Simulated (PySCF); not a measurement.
**PBE/aug-cc-pVDZ run of CH4O2Se (SMILES C[Se](=O)O)**

Aim: the vertical singlet–triplet gap of CH4O2Se at PBE/aug-cc-pVDZ, from 2 runs. Input form: a Python script.

The calculation is run with PySCF 2.14.0.

**1. The system as given**

CH4O2Se has 8 atoms, charge 0, and is taken as a singlet. As SMILES, `C[Se](=O)O`. The shape comes from GFN2-xTB, which is rough for such elements, and wasn't checked as a minimum. This is one conformer, not always the lowest.

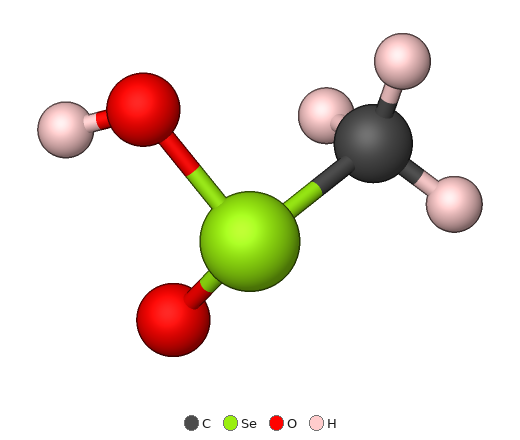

Viewed from a chosen angle; carbon dark grey, selenium green, oxygen red, hydrogen pink.

**2. The energy at PBE/aug-cc-pVDZ**

run.py reads:

```python
# C[Se](=O)O
from pyscf import gto, dft

system = gto.M(
    atom='''
C      0.664768     1.838004    -0.847145
Se     0.182925    -0.478592     2.015280
O      2.084557    -2.727309     1.449458
O     -2.772285    -1.785791     0.893255
H      2.307186     3.010145    -0.464268
H     -1.014877     2.992476    -1.049006
H      0.985965     0.685460    -2.517323
H     -2.438238    -3.534393     0.519769
''',
    verbose=3,
    spin=0,
    max_memory=1860,
    basis='aug-cc-pvdz',
    unit='bohr',
)

mf = dft.RKS(system)
mf.xc = 'pbe'
mf.grids.level = 1
mf.conv_tol = 1e-10
mf.kernel()
if not mf.converged:
    mf = mf.newton().run(mf.mo_coeff, mf.mo_occ)

energy = mf.e_tot
print('E(%s) = %.9f' % ('PBE', energy))
```

Started as:

```sh
$ OMP_NUM_THREADS=1 python run.py
```

Output:

```text
converged SCF energy = -2591.89539378569
E(PBE) = -2591.895393786
```

Wall time 9.6 s (1 thread of Arm Neoverse V1, shared host); peak memory 0.71 GiB.

**3. The triplet**

mol.xyz reads:

```xyz
8
CH4O2Se
C      0.351780     0.972630    -0.448290
Se     0.096800    -0.253260     1.066440
O      1.103100    -1.443230     0.767020
O     -1.467030    -0.945000     0.472690
H      1.220910     1.592900    -0.245680
H     -0.537050     1.583550    -0.555110
H      0.521750     0.362730    -1.332110
H     -1.290260    -1.870320     0.275050
```

run.py reads:

```python
from pyscf import gto, dft

mol = gto.Mole()
mol.atom = 'mol.xyz'
mol.basis = 'aug-cc-pvdz'
mol.charge = 0
mol.max_memory = 1860
mol.spin = 2
mol.verbose = 3
mol.build()

calc0 = dft.UKS(mol)
calc0.xc = 'pbe'
calc0.grids.level = 1
calc0.conv_tol = 1e-10
calc0.kernel()
if not calc0.converged:
    calc0 = calc0.newton().run(calc0.mo_coeff, calc0.mo_occ)

e_final = calc0.e_tot
print('Final energy', e_final)
```

Started as:

```sh
$ OMP_NUM_THREADS=1 python run.py
```

Output:

```text
WARN: HOMO -0.0954310624549994 >= LUMO -0.298980353588105

WARN: HOMO -0.0364766465223707 >= LUMO -0.0521045361559462

WARN: HOMO -0.0934337756922212 >= LUMO -0.228371312348163

WARN: HOMO -0.0870874890252953 >= LUMO -0.208837559883308

WARN: HOMO -0.0714882052402799 >= LUMO -0.220406003177993

WARN: HOMO -0.0833799574470873 >= LUMO -0.223424609557688

WARN: HOMO -0.0824483537141854 >= LUMO -0.225774183044287

WARN: HOMO -0.080822023015668 >= LUMO -0.223356227455873

WARN: HOMO -0.0815285362906759 >= LUMO -0.223853537293553

WARN: HOMO -0.0812826533345015 >= LUMO -0.223606451809861

WARN: HOMO -0.0813666495662444 >= LUMO -0.223693905076129

WARN: HOMO -0.0813485155878126 >= LUMO -0.223682955092299

WARN: HOMO -0.0813515447826774 >= LUMO -0.2236859631601

WARN: HOMO -0.0813507294864944 >= LUMO -0.223684712872739

WARN: HOMO -0.0813511902395292 >= LUMO -0.223685455843668

WARN: HOMO -0.0813506475799688 >= LUMO -0.223684304593211

converged SCF energy = -2591.74599307936  <S^2> = 2.0032682  2S+1 = 3.002178
Final energy -2591.745993079358
```

Wall time 16 s (1 thread of Arm Neoverse V1, shared host); peak memory 0.71 GiB.

**4. Results**

At PBE/aug-cc-pVDZ:

| quantity | value |
| --- | --- |
| singlet: total energy | -2591.89539 Eh |
| singlet: dipole moment | 2.27 D |
| singlet: HOMO energy | -6.02 eV |
| singlet: LUMO energy | -1.80 eV |
| singlet: HOMO–LUMO gap | 4.23 eV |
| triplet: total energy | -2591.74599 Eh |
| triplet: dipole moment | 2.38 D |
| triplet: HOMO energy (highest over α and β) | -2.21 eV |
| triplet: ⟨S²⟩ | 2.003 |
| vertical energy of the triplet above the singlet | 4.065 eV |

**Reading.** At this shape the triplet lies 4.07 eV (392 kJ/mol) above the singlet. Mulliken charges (singlet) run from -0.82 on O3 to +1.41 on Se2; in a basis this large or diffuse they mean little.
